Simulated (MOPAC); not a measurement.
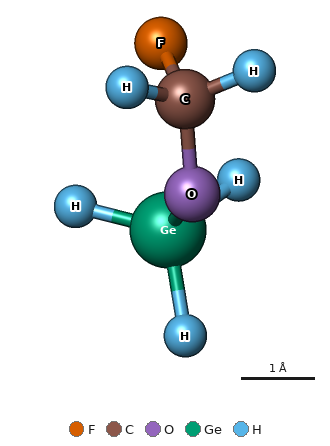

Figure 1. The structure (ball-and-stick view, seen at an oblique angle). Sticks mark near contacts.

## Polarizability calculation of CH$_{5}$FGeO

The run: polarizability calculation of CH$_{5}$FGeO. Method and program: PM3, closed shell (MOPAC 23.2.5).

A bond length was changed on purpose from its optimised value.

Input (ch5fgeo.mop):
```
PM3 STATIC 1SCF SINGLET AUX(PRECISION=9) THREADS=1
CH5FGeO, PM3

F     -0.346235 +1     1.590039 +1    -0.443522 +1
C      0.884545 +1     1.005889 +1    -0.206412 +1
O      0.725045 +1    -0.274301 +1     0.223448 +1
Ge    -0.919495 +1    -0.936181 +1     0.445848 +1
H      1.434015 +1     1.045969 +1    -1.157862 +1
H      1.379605 +1     1.629729 +1     0.551848 +1
H     -1.631635 +1    -0.911541 +1    -0.871772 +1
H     -0.533615 +1    -2.296951 +1     0.907778 +1
H     -1.562990 +1    -0.197230 +1     1.373030 +1
```

Hardware: 1 thread of Arm Neoverse V1, 24 GiB of memory available, shared host.

Launch command:
```bash
mopac ch5fgeo.mop
```

Output:
```
MOPAC v23.2.5
PM3 CALCULATION RESULTS

 *  PM3        - The PM3 Hamiltonian to be used
 *  SINGLET    - SPIN STATE DEFINED AS A SINGLET
 *  STATIC     - CALCULATE STATIC FIELD POLARIZABILITIES
 *  1SCF       - DO 1 SCF AND THEN STOP
 *  THREADS=1  - MULTI-THREADING NOT USED
 *  AUX        - OUTPUT AUXILIARY INFORMATION
PM3 STATIC 1SCF SINGLET AUX(PRECISION=9) THREADS=1
 CH5FGeO, PM3

   ATOM   CHEMICAL          X               Y               Z
  NUMBER   SYMBOL      (ANGSTROMS)     (ANGSTROMS)     (ANGSTROMS)

     1       F         -0.34623500  *   1.59003900  *  -0.44352200  *
     2       C          0.88454500  *   1.00588900  *  -0.20641200  *
     3       O          0.72504500  *  -0.27430100  *   0.22344800  *
     4      Ge         -0.91949500  *  -0.93618100  *   0.44584800  *
     5       H          1.43401500  *   1.04596900  *  -1.15786200  *
     6       H          1.37960500  *   1.62972900  *   0.55184800  *
     7       H         -1.63163500  *  -0.91154100  *  -0.87177200  *
     8       H         -0.53361500  *  -2.29695100  *   0.90777800  *
     9       H         -1.56299000  *  -0.19723000  *   1.37303000  *

          CARTESIAN COORDINATES

    NO.       ATOM           X           Y           Z

     1         F         -0.3462      1.5900     -0.4435
     2         C          0.8845      1.0059     -0.2064
     3         O          0.7250     -0.2743      0.2234
     4        Ge         -0.9195     -0.9362      0.4458
     5         H          1.4340      1.0460     -1.1579
     6         H          1.3796      1.6297      0.5518
     7         H         -1.6316     -0.9115     -0.8718
     8         H         -0.5336     -2.2970      0.9078
     9         H         -1.5630     -0.1972      1.3730

           Empirical Formula: C H5 O F Ge  =     9 atoms

      MOLECULAR POINT GROUP   :   Cs

 SINGLET STATE CALCULATION

      RHF CALCULATION, NO. OF DOUBLY OCCUPIED LEVELS = 13

 -------------------------------------------------------------------------------
 PM3 STATIC 1SCF SINGLET AUX(PRECISION=9) THREADS=1
 CH5FGeO, PM3

     1SCF WAS SPECIFIED, SO BFGS WAS NOT USED
     SCF FIELD WAS ACHIEVED

                              PM3 CALCULATION

          FINAL HEAT OF FORMATION =        -73.71002 KCAL/MOL =    -308.40271 KJ/MOL

          COSMO AREA              =        114.25 SQUARE ANGSTROMS
          COSMO VOLUME            =        102.47 CUBIC ANGSTROMS

          IONIZATION POTENTIAL    =         10.379952 EV
          HOMO LUMO ENERGIES (EV) =        -10.380 -0.178
          NO. OF FILLED LEVELS    =         13
          MOLECULAR WEIGHT        =        124.6383         POINT GROUP:  Cs

          MOLECULAR DIMENSIONS (Angstroms)

            Atom       Atom       Distance
            H     8    H     5     4.39472
            H     7    H     6     3.27553
            H     9    H     8     2.19531

          SCF CALCULATIONS        =          1

          WALL-CLOCK TIME         =      0.008 SECONDS
          COMPUTATION TIME        =      0.008 SECONDS

   ATOM   CHEMICAL          X               Y               Z
  NUMBER   SYMBOL      (ANGSTROMS)     (ANGSTROMS)     (ANGSTROMS)

     1       F         -0.34623500  *   1.59003900  *  -0.44352200  *
     2       C          0.88454500  *   1.00588900  *  -0.20641200  *
     3       O          0.72504500  *  -0.27430100  *   0.22344800  *
     4      Ge         -0.91949500  *  -0.93618100  *   0.44584800  *
     5       H          1.43401500  *   1.04596900  *  -1.15786200  *
     6       H          1.37960500  *   1.62972900  *   0.55184800  *
     7       H         -1.63163500  *  -0.91154100  *  -0.87177200  *
     8       H         -0.53361500  *  -2.29695100  *   0.90777800  *
     9       H         -1.56299000  *  -0.19723000  *   1.37303000  *

                             CARTESIAN COORDINATES

   1    F       -0.346235000     1.590039000    -0.443522000
   2    C        0.884545000     1.005889000    -0.206412000
   3    O        0.725045000    -0.274301000     0.223448000
   4   Ge       -0.919495000    -0.936181000     0.445848000
   5    H        1.434015000     1.045969000    -1.157862000
   6    H        1.379605000     1.629729000     0.551848000
   7    H       -1.631635000    -0.911541000    -0.871772000
   8    H       -0.533615000    -2.296951000     0.907778000
   9    H       -1.562990000    -0.197230000     1.373030000

           Empirical Formula: C H5 O F Ge  =     9 atoms

      MOLECULAR POINT GROUP   :   Cs

                  EIGENVALUES
 -37.40158 -27.98833 -20.55922 -18.28113 -18.16119 -17.74367 -16.37881 -14.58024
 -14.30736 -12.76214 -12.64658 -11.91623 -10.37995  -0.17835   0.49615   0.58167
   2.88883   2.94422   4.06473   4.22571   5.38925

              NET ATOMIC CHARGES AND DIPOLE CONTRIBUTIONS

  ATOM NO.   TYPE          CHARGE      No. of ELECS.   s-Pop       p-Pop
    1          F          -0.187225        7.1872     1.80426     5.38296
    2          C           0.250694        3.7493     1.13486     2.61445
    3          O          -0.449467        6.4495     1.81015     4.63932
    4         Ge           0.509326        3.4907     0.72118     2.76950
    5          H           0.028152        0.9718     0.97185
    6          H           0.027248        0.9728     0.97275
    7          H          -0.052262        1.0523     1.05226
    8          H          -0.031014        1.0310     1.03101
    9          H          -0.095452        1.0955     1.09545
 DIPOLE           X         Y         Z       TOTAL
 POINT-CHG.    -0.858    -0.901     0.128     1.251
 HYBRID         0.277     0.391    -0.024     0.480
 SUM           -0.581    -0.509     0.104     0.779

          ATOMIC ORBITAL ELECTRON POPULATIONS

     Atom    s        px        py        pz
    1  F   1.80426   1.53423   1.87665   1.97208
    2  C   1.13486   0.83465   0.82546   0.95433
    3  O   1.81015   1.48834   1.28210   1.86888
    4 Ge   0.72118   0.76262   0.98199   1.02488
    5  H   0.97185
    6  H   0.97275
    7  H   1.05226
    8  H   1.03101
    9  H   1.09545

    THE F-F METHOD IS PERFORMED USING BOTH AN ENERGY
    AND DIPOLE MOMENT EXPANSION.  THESE RESULTS ARE
    LISTED BELOW AS "H.o.F." AND "Dipole", RESPECTIVELY.

          MOLECULAR WEIGHT =  124.64

          ROTATIONAL CONSTANTS IN CM(-1)

          A =    0.39228993   B =    0.09508421   C =    0.07975229

           PRINCIPAL MOMENTS OF INERTIA IN UNITS OF 10**(-40)*GRAM-CM**2

          A =       71.3573   B =      294.3996   C =      350.9962

 ROTATION MATRIX FOR ORIENTATION OF MOLECULE:

         0.477712   -0.878331   -0.018043
         0.830620    0.444883    0.334887
        -0.286115   -0.174966    0.942085

          CARTESIAN COORDINATES

    NO.       ATOM         X         Y         Z

     1         F        1.7461    0.8687    0.0008
     2         C        1.7810   -0.5137    0.0063
     3         O        0.5185   -1.0184   -0.0146
     4        Ge       -0.8805    0.0927    0.0030
     5         H        2.3490   -0.8120   -0.8865
     6         H        2.3188   -0.8037    0.9206
     7         H       -0.8233    0.9597   -1.2172
     8         H       -1.9586   -0.9324   -0.0245
     9         H       -0.8394    0.8244    1.1355

 ENERGY OF "REORIENTED" SYSTEM WITHOUT FIELD:      -73.71001 Kcal/mol

 APPLIED ELECTRIC FIELD MAGNITUDE:         0.10284 VOLTS PER ANGSTROM
    Step  1 of 36 done (+X)
    Step  2 of 36 done (-X)
    Step  3 of 36 done (+2X)
    Step  4 of 36 done (-2X)
    Step  5 of 36 done (+Y)
    Step  6 of 36 done (-Y)
    Step  7 of 36 done (+2Y)
    Step  8 of 36 done (-2Y)
    Step  9 of 36 done (+Y+X)

                     H.o.F.         Dipole

     X              0.287075       0.287136
     Y             -0.104298      -0.104248
     X              0.024430       0.024410

 MAGNITUDE:         0.306410       0.306449  (A.U.)
                    0.778817       0.778915  (DEBYE)

 Polarizability Tensor from Heat of Formation:

                     1          2          3
 ------------------------------------------
          1  28.122980
          2  -0.243420  26.230271
          3   0.165074  -1.993187  25.268274

    ROOT NO.    1           2           3

            23.69877    27.62640    28.29636

         1   0.00474     0.50856    -0.86101
         2   0.61889     0.67481     0.40199
         3   0.78546    -0.53478    -0.31154

 Polarizability Tensor from Dipole Moment:

                     1          2          3
 ------------------------------------------
          1  28.101449
          2  -0.261425  26.217884
          3   0.232298  -2.034376  25.252135

    ROOT NO.    1           2           3

            23.64402    27.58837    28.33908

         1  -0.00455     0.56250    -0.82678
         2   0.61980     0.65041     0.43910
         3   0.78475    -0.51044    -0.35160

 Average Polarizability from:     H.o.F         Dipole
                               26.540509      26.523823  A.U.
                                3.932773       3.930300  ANG.**3
                            7.865333D-24   7.860388D-24  ESU

 *                    *
 * JOB ENDED NORMALLY *
 *                    *

 TOTAL JOB TIME:             0.04 SECONDS

 == MOPAC DONE ==
```

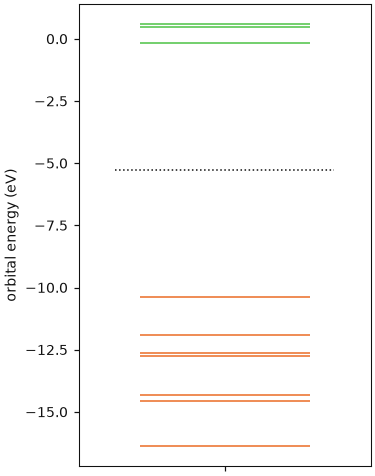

Figure 2. Orbital energies near the frontier; the dotted line parts filled from empty levels, and levels within 0.02 eV of each other stand side by side. Highest filled −10.38 eV, lowest empty −0.18 eV, 10.20 eV apart.

Results in brief:

| quantity | value |
| --- | --- |
| outcome | converged |
| heat of formation | −73.71 kcal/mol |
| basis functions | 21 |
| HOMO | −10.38 eV |
| LUMO | −0.18 eV |
| dipole moment | 0.78 D |
| peak memory | 0.075 GiB |

Notes:

MOPAC's energies along a path are heats of formation.
